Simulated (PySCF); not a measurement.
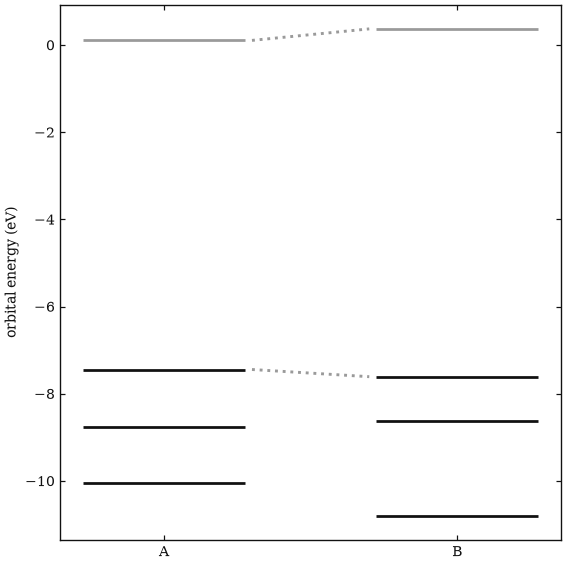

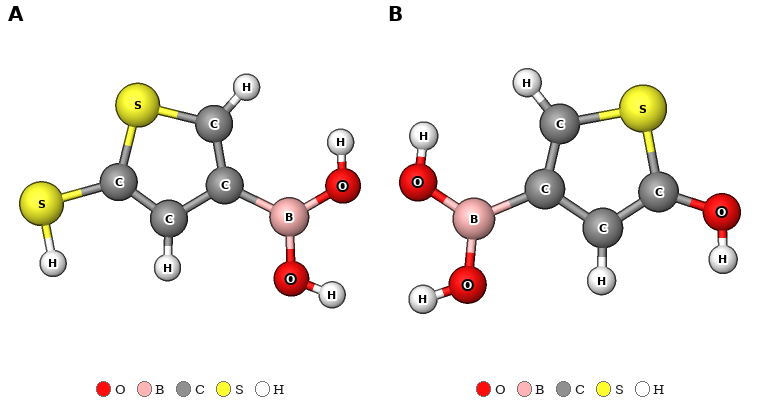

Related molecules: A is C₄H₅BO₂S₂, SMILES OB(O)c1csc(S)c1; B is C₄H₅BO₃S, SMILES OB(O)c1csc(O)c1. Frontier orbital energies, CAM-B3LYP/def2-SVPD with PySCF, at a GFN2-xTB geometry (no frequency check); drawn are at most three filled levels and, in grey, the LUMO with any level within 0.03 eV of it; dotted lines join the HOMOs and the LUMOs.

> What does the change do to the frontier levels?

From A to B the HOMO falls by 0.17 eV and the LUMO rises by 0.26 eV, so the separation goes from 7.55 to 7.98 eV.

Limits of at least one run: empty levels above zero depend strongly on the basis; one conformer of a flexible molecule; the tight-binding geometry is rougher than a DFT one and adds to the error.

Timing: two timed runs behind this (TDDFT CAM-B3LYP/def2-SVPD; inputs of 14 atoms) took 2 min of wall time each, on one thread of Arm Neoverse N1. The hosts were shared, so the times are rough.
